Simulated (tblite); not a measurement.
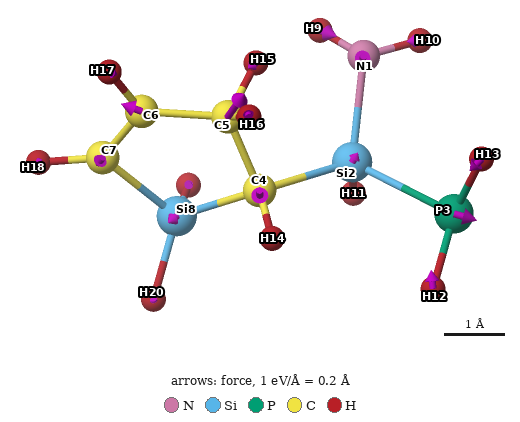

Starting geometry of C₄H₁₂NPSi₂ with the computed forces as purple arrows. The picture is a ball-and-stick view, seen at a tilt.

The calculation used tblite 0.8.0, GFN2-xTB geometry optimisation, gas phase. 

**Is this structure relaxed? If not, where do the atoms go?**

It isn't relaxed: the largest force vector, on a C atom, is 4.24 eV/Å. The final displacements have little in common with the starting forces (cosine between the two patterns 0.19). Over 232 geometry steps the energy falls by 141.8 kJ/mol. The atom that moves furthest after the best rigid fit is an H atom (2.58 Å). By element the largest moves are H 2.58 Å, P 1.40 Å, N 0.86 Å, C 0.53 Å, Si 0.38 Å. Some distances before and after: H–P 1.460 → 1.382 Å, C–C 1.466 → 1.540 Å, N–Si 1.793 → 1.722 Å, H–N 1.066 → 1.006 Å. Among the angles between lasting bonds that change: Si–P–H 111.8° → 95.0°, H–P–H 108.3° → 92.1°, Si–P–H 110.3° → 94.5°. Among other motions, torsion angles change about C–Si by about 55°. Cost: 2.5 s on 1 thread of Arm Neoverse V1, with other jobs on the host.
